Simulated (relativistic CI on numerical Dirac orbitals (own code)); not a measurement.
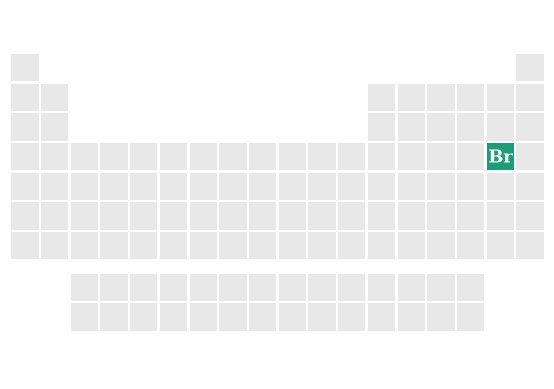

**Figure 1.** The place of bromine in the periodic table.

Relativistic CI calculation, with input and output: Br²⁺

- system: Br²⁺.
- method: Dirac-Coulomb-Breit CI, KLI orbitals optimised for each configuration, model QED (radiative potential, 1s self-energy scaled to tabulated hydrogen-like ionisation energies), numerical settings as typed (relativistic CI on numerical Dirac orbitals, in-house)

## Input
```
atom Br  Z=35  charge=2  electrons=33
nucleus A=79  rms_radius_fm=4.1629
hamiltonian dirac-coulomb  breit=on  qed=on  c_scale=1
orbitals kli  potential=per-configuration
slater_scale 1
correlation none
mixing on
grid step=0.0125 r_max=49.7
scf mixing=0.4 start=green max_iterations=2 tolerance=2e-08 node_fill=0.05
configurations
  [Ar] 3d10 4s2 4p3
  [Ar] 3d10 4s 4p4
  [Ar] 3d10 4s2 4p2 4d
end
```

Hardware: 1 CPU thread, shared host.

Launched within a batch (the task file carries these settings):
```bash
python <driver script> task.json out
```

The program writes its results to a structured record and prints no log; tables and figures of this report are taken from that record.

## Outcome

- outcome: not converged

## What went wrong

One thing in this input was made wrong on purpose: iterations. The run did not meet its convergence test, so its last values are not results. To bear in mind: SCF of 1s2 2s2 2p6 3s2 3p6 3d10 4s2 4p3 did not converge.
